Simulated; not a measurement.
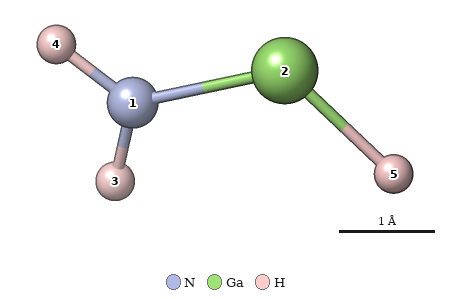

The structure (ball-and-stick view, seen at a tilt; atoms are numbered from 1 in the order of the input). Sticks mark near contacts. Bond lengths as drawn: Ga–H 1.59 Å, Ga–N 1.83 Å and H–N 1.01 Å.

GaNH$_{3}$: frequency calculation

GaNH$_{3}$, multiplicity 2, computed with MP2/6-31G*, UHF.

The geometry was optimised with MP2/6-31G*. Figures and captions count atoms from 1; the log counts them from 0 in places.

Input file
```yaml
basis:
  gaussian:
    orbitals: "6-31G*"
crystal:
  periodic: [false, false, false]
  atoms:
    - {symbol: "N", position_ang: [-0.212204, -0.683574, 0.064312]}
    - {symbol: Ga, position_ang: [0.817558, 0.785456, 0.418585]}
    - {symbol: H, position_ang: [-0.951080, -0.698944, -0.629778]}
    - {symbol: H, position_ang: [-0.112338, -1.573329, 0.535811]}
    - {symbol: H, position_ang: [0.507865, 2.096591, -0.430430]}
magnetization:
  spin_polarized: true
  initial_magnetization: 1
phonons:
  temperatures: {t_min: 298.15, t_max: 298.15, t_step: 1}
correlation:
  method: mp2
```

Hardware: 1 thread of Arm Neoverse V1, 112 GiB of memory available, shared host.

Launched with:
```bash
dft run run.yaml --threads 1 --pin off --max-ram 3480MiB --events-out events.jsonl --progress --plain --runs-dir runs
```

Log
```
Functional definition: HF
  name "HF"
  exchange = exact_x
  correlation = 0
these checks for a lower state are left out or cut short: cluster_reference
611 factors; integrals over basis functions are off by at most 3.6e-4 eV
mean field evaluation 1: about -53852.1270 eV, gradient 2.3e1 eV
mean field evaluation 2: about -53852.1565 eV, gradient 2.3e1 eV
mean field evaluation 4: about -53854.9015 eV, gradient 2.2e0 eV
mean field evaluation 8: about -53854.9926 eV, gradient 2.4e-1 eV
mean field -53854.99487391 eV, -1979.1345573896 hartree, gradient 9.5e-6 eV, S^2 0.756540; 0 other end points of the search recorded, 0 dependent functions left out
10 core orbitals not correlated: weight in the atoms' cores, before any rotation towards them, 1.000 or more for the frozen orbitals, at most 0.000 for the correlated occupied ones
reference -53854.99487391 eV, -1979.1345573896 hartree; 11, 10 occupied and 35, 36 virtual orbitals, 611 factors
second order -10.90920266 eV of doubles, -0.00000000 eV of singles
the calculation of the forces begins
mean field evaluation 16: about -53854.9551 eV, gradient 2.9e-1 eV
these checks for a lower state are left out or cut short: starts, cluster_reference, orbital_swaps, neighbouring_geometries, increment
611 factors; integrals over basis functions are off by at most 3.6e-4 eV
mean field -53854.99377361 eV, -1979.1345169542 hartree, gradient 2.4e-6 eV, S^2 0.756535; 0 other end points of the search recorded, 0 dependent functions left out
[... from here on the field's lines of each further geometry are left out, up to the last ...]
10 core orbitals not correlated: weight in the atoms' cores, before any rotation towards them, 1.000 or more for the frozen orbitals, at most 0.000 for the correlated occupied ones
reference -53854.99477223 eV, -1979.1345536531 hartree; 11, 10 occupied and 35, 36 virtual orbitals, 611 factors
second order -10.90929184 eV of doubles, -0.00000000 eV of singles
the calculation of the forces begins
these checks for a lower state are left out or cut short: starts, cluster_reference, orbital_swaps, neighbouring_geometries, increment
611 factors; integrals over basis functions are off by at most 3.6e-4 eV
mean field -53854.99494991 eV, -1979.1345601824 hartree, gradient 1.6e-6 eV, S^2 0.756570; 0 other end points of the search recorded, 0 dependent functions left out
10 core orbitals not correlated: weight in the atoms' cores, before any rotation towards them, 1.000 or more for the frozen orbitals, at most 0.000 for the correlated occupied ones
reference -53854.99494991 eV, -1979.1345601824 hartree; 11, 10 occupied and 35, 36 virtual orbitals, 611 factors
second order -10.90911439 eV of doubles, -0.00000000 eV of singles
the calculation of the forces begins
mean field evaluation 256: about -53854.9552 eV, gradient 2.9e-1 eV
Total energy: -53865.90407657 eV, -1979.5354631928 hartree
Atom 0 at    -0.212204    -0.683574     0.064312 Å, force     0.000239    -0.000078     0.000251 eV/Å
Atom 1 at     0.817558     0.785456     0.418585 Å, force     0.000183    -0.000000     0.000120 eV/Å
Atom 2 at    -0.951080    -0.698944    -0.629778 Å, force    -0.000245    -0.000220    -0.000167 eV/Å
Atom 3 at    -0.112338    -1.573329     0.535811 Å, force    -0.000127     0.000209    -0.000162 eV/Å
Atom 4 at     0.507865     2.096591    -0.430430 Å, force    -0.000050     0.000089    -0.000041 eV/Å
Dipole moment:    -0.136611    -0.218015    -0.037199 e Å
Vibrations: 268.93 506.12 540.42 696.86 780.12 1615.71 1861.54 3605.28 3728.52 cm⁻¹, zero-point energy 0.843310 eV
Checks for a lower state left out: cluster_reference
```

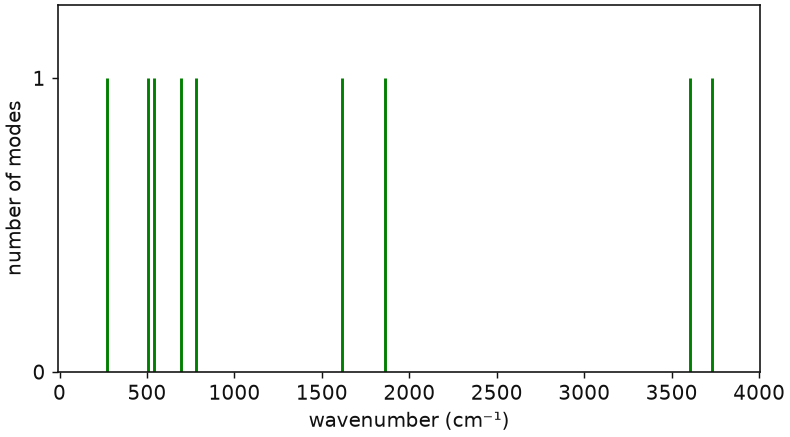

Harmonic vibrational wavenumbers from the force constants; neighbouring modes closer than 16 cm⁻¹ are counted in one stick. 9 modes from 269 to 3729 cm⁻¹, none imaginary.

Results in brief

- outcome: converged
- total energy: −1979.535463 hartree
- SCF energy: −1979.134557 hartree
- MP2 energy: −1979.535463 hartree
- correlation energy: −0.400906 hartree
- basis functions: 56
- largest force: 0.000 eV/Å
- ⟨S²⟩: 0.757
- SCF solution under orbital rotations: stable
- zero-point energy: 0.030991 hartree
- wavenumbers, lowest and highest: 269 and 3729 cm⁻¹
- wall time: 58 s
- peak memory: 0.13 GiB
